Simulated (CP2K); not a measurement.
# BIClF (chlorofluoroiodoborane): PM3

Aim: the energy difference between two shapes of BIClF (chlorofluoroiodoborane) at PM3, from 2 runs. 

The calculation is run with CP2K 2026.2.

1 further run of the same task is left out (it didn't finish).

## 1. Starting point

BIClF has 4 atoms, charge 0, and is taken as a singlet. SMILES: `FB(Cl)I`. The shape is that of a GFN2-xTB optimisation.

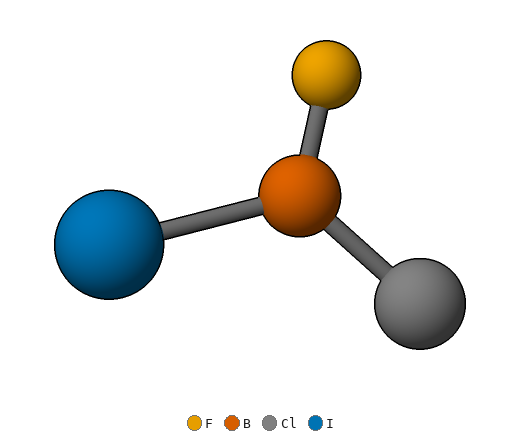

The structure, seen from a chosen angle (fluorine amber, boron orange, chlorine grey, iodine blue).

## 2. Energy and forces at PM3

Input file job.inp:

```
&global
 project_name job
 run_type ENERGY_FORCE
 print_level MEDIUM
&end global

&force_eval
 method QS
 &dft
  &qs
   method PM3
   eps_default 1.0E-10
   &se
    &coulomb
     cutoff [angstrom] 50
     rc_range [angstrom] 0
    &end coulomb
    &exchange
     cutoff [angstrom] 50
     rc_range [angstrom] 0
    &end exchange
   &end se
  &end qs
  &poisson
   periodic NONE
   poisson_solver ANALYTIC
  &end poisson
  &scf
   scf_guess ATOMIC
   eps_scf 1.0E-06
   max_scf 50
   &ot
    minimizer DIIS
    preconditioner FULL_ALL
   &end ot
   &outer_scf
    eps_scf 1.0E-06
    max_scf 5
   &end outer_scf
  &end scf
  &print
   &moments
    periodic F
    reference COM
    max_moment 1
   &end moments
   &mo_cubes
    nlumo 3
    nhomo -1
    write_cube F
   &end mo_cubes
   &hirshfeld OFF
   &end hirshfeld
  &end print
 &end dft
 &subsys
  &cell
   abc 9.1 10.8 10.9
   periodic NONE
  &end cell
  &coord
   F     -0.084910    -1.390090    -0.356950
   B      0.016880    -0.143570     0.047700
   Cl     0.588650     0.162970     1.621640
   I     -0.520620     1.370680    -1.312380
  &end coord
  &topology
   &center_coordinates
   &end center_coordinates
  &end topology
 &end subsys
 &print
  &forces ON
  &end forces
 &end print
&end force_eval
```

Started as:

```console
$ OMP_NUM_THREADS=1 cp2k.psmp -i job.inp > job.out 2>&1
```

What it wrote:

```text
CP2K| version string:                                       CP2K version 2026.2
[...]
 GLOBAL| Method name                                                        CP2K
[...]
 GLOBAL| Run type                                                   ENERGY_FORCE
[...]
                             - Atoms:                                          4
[...]
                             - Spherical basis functions:                     16
[...]
 Number of electrons:                                                         24
[...]
     1 OT DIIS     0.15E+00    0.0     0.25335667       -38.9196974380 -3.89E+01
[...]
    33 OT DIIS     0.15E+00    0.0     0.00000093       -40.6757299088 -1.00E-10
  *** SCF run converged in    33 steps ***
  Core-core repulsion energy [eV]:                           1099.83385985705036
  Core Hamiltonian energy [eV]:                             -1851.02666555784549
  Two-electron integral energy [eV]:                         -711.30018898406433
  Electronic energy [eV]:                                   -2206.67676004987743
  Total energy [eV]:                                        -1106.84290019282730
  Atomic reference energy [eV]:                              1102.20533938574386
  Heat of formation [kcal/mol]:                              -106.94470128829852
[...]
 SE_DIPOLE| Moment [Debye]         -0.25539857       1.33289980      -0.67553810
 SE_DIPOLE| Derivative [a.u.]       0.00000000       0.00000000       0.00000000
 *** WARNING in qs_scf_post_se.F:140 :: Printing of MO cube files not ***
 *** implemented for Semi-Empirical method.                           ***
 ENERGY| Total FORCE_EVAL ( QS ) energy [hartree]            -40.675729908825502
 FORCES| Atomic forces [hartree/bohr]
 FORCES|   Atom     x               y               z               |f|
 FORCES|      1 -4.02397454E-03  1.09028634E-03 -1.02740467E-02   1.10877018E-02
 FORCES|      2 -1.76052516E-03  2.47235131E-02 -4.75333023E-03   2.52377831E-02
 FORCES|      3 -3.88634446E-03  4.24194547E-03 -9.56514971E-03   1.11619830E-02
 FORCES|      4  9.67084417E-03 -3.00557449E-02  2.45925266E-02   4.00208120E-02
 FORCES| Sum    -5.55111512E-17  2.22044605E-16  7.21644966E-16
 FORCES| Total atomic force                                       7.57071167E-16
[...]
```

It took 1.1 s on 1 thread of Intel Xeon 6975P-C (Granite Rapids), shared host; peak memory 0.19 GiB.

## 3. The distorted shape at the same level

Input file molecule.inp:

```
&GLOBAL
  PROJECT molecule
  RUN_TYPE ENERGY_FORCE
  PRINT_LEVEL MEDIUM
&END GLOBAL
&FORCE_EVAL
  METHOD QS
  &DFT
    &QS
      METHOD PM3
      EPS_DEFAULT 1.0E-10
      &SE
        &COULOMB
          CUTOFF [angstrom] 50
          RC_RANGE [angstrom] 0
        &END COULOMB
        &EXCHANGE
          CUTOFF [angstrom] 50
          RC_RANGE [angstrom] 0
        &END EXCHANGE
      &END SE
    &END QS
    &POISSON
      PERIODIC NONE
      POISSON_SOLVER ANALYTIC
    &END POISSON
    &SCF
      SCF_GUESS ATOMIC
      EPS_SCF 1.0E-06
      MAX_SCF 50
      &OT
        MINIMIZER DIIS
        PRECONDITIONER FULL_ALL
      &END OT
      &OUTER_SCF
        EPS_SCF 1.0E-06
        MAX_SCF 5
      &END OUTER_SCF
    &END SCF
    &PRINT
      &MOMENTS
        PERIODIC F
        REFERENCE COM
        MAX_MOMENT 1
      &END MOMENTS
      &MO_CUBES
        NLUMO 3
        NHOMO -1
        WRITE_CUBE F
      &END MO_CUBES
      &HIRSHFELD OFF
      &END HIRSHFELD
    &END PRINT
  &END DFT
  &SUBSYS
    &CELL
      ABC 9.2 10.9 11
      PERIODIC NONE
    &END CELL
    &COORD
      F     -0.089187    -1.376677    -0.423911
      B     -0.014245    -0.118404     0.001563
      Cl     0.602218     0.165082     1.545476
      I     -0.637177     1.557855    -1.461709
    &END COORD
    &TOPOLOGY
      &CENTER_COORDINATES
      &END CENTER_COORDINATES
    &END TOPOLOGY
  &END SUBSYS
  &PRINT
    &FORCES ON
    &END FORCES
  &END PRINT
&END FORCE_EVAL
```

Started as:

```console
$ OMP_NUM_THREADS=1 cp2k.psmp molecule.inp > molecule.out
```

What it wrote:

```text
CP2K| version string:                                       CP2K version 2026.2
[...]
 GLOBAL| Method name                                                        CP2K
[...]
 GLOBAL| Run type                                                   ENERGY_FORCE
[...]
                             - Atoms:                                          4
[...]
                             - Spherical basis functions:                     16
[...]
 Number of electrons:                                                         24
[...]
     1 OT DIIS     0.15E+00    0.0     0.25680170       -38.9386051847 -3.89E+01
[...]
    33 OT DIIS     0.15E+00    0.0     0.00000090       -40.6574714875 -4.88E-11
  *** SCF run converged in    33 steps ***
  Core-core repulsion energy [eV]:                           1069.94613164362772
  Core Hamiltonian energy [eV]:                             -1853.15435570478758
  Two-electron integral energy [eV]:                         -646.27567844674741
  Electronic energy [eV]:                                   -2176.29219492816128
  Total energy [eV]:                                        -1106.34606328453378
  Atomic reference energy [eV]:                              1102.20533938574386
  Heat of formation [kcal/mol]:                               -95.48736909217899
[...]
 SE_DIPOLE| Moment [Debye]         -0.48757976       1.96019334      -1.39178624
 SE_DIPOLE| Derivative [a.u.]       0.00000000       0.00000000       0.00000000
 *** WARNING in qs_scf_post_se.F:140 :: Printing of MO cube files not ***
 *** implemented for Semi-Empirical method.                           ***
 ENERGY| Total FORCE_EVAL ( QS ) energy [hartree]            -40.657471487578533
 FORCES| Atomic forces [hartree/bohr]
 FORCES|   Atom     x               y               z               |f|
 FORCES|      1 -5.19721262E-03  1.91749273E-02 -7.48477324E-03   2.12299478E-02
 FORCES|      2 -2.74010778E-03  8.17614994E-03 -1.45863579E-02   1.69445996E-02
 FORCES|      3 -2.72799503E-03  6.48990715E-03 -3.56494378E-03   7.89111373E-03
 FORCES|      4  1.06653154E-02 -3.38409843E-02  2.56360749E-02   4.37740735E-02
 FORCES| Sum     5.55111512E-17  4.99600361E-16 -3.88578059E-16
 FORCES| Total atomic force                                       6.35354166E-16
[...]
```

It took 1.1 s on 1 thread of Intel Xeon 6975P-C (Granite Rapids), shared host; peak memory 0.19 GiB.

## 4. Summary of results

Level: PM3.

| quantity | value |
| --- | --- |
| first shape: total energy | -40.67573 Eh |
| first shape: dipole moment | 1.52 D |
| first shape: heat of formation at this unrelaxed shape | -106.9 kcal/mol |
| first shape: largest force on an atom | 2.058 eV/Å |
| distorted shape: total energy | -40.65747 Eh |
| distorted shape: dipole moment | 2.45 D |
| distorted shape: heat of formation at this unrelaxed shape | -95.5 kcal/mol |
| distorted shape: largest force on an atom | 2.251 eV/Å |
| energy change with the atoms displaced | 0.497 eV |

**Reading.** With the atoms displaced the energy rises by 0.50 eV (11.5 kcal/mol). The first shape isn't relaxed at this level, so the change isn't measured from a minimum. The largest force (first shape) is 2.06 eV/Å: the shape isn't a stationary point for this species at this level.
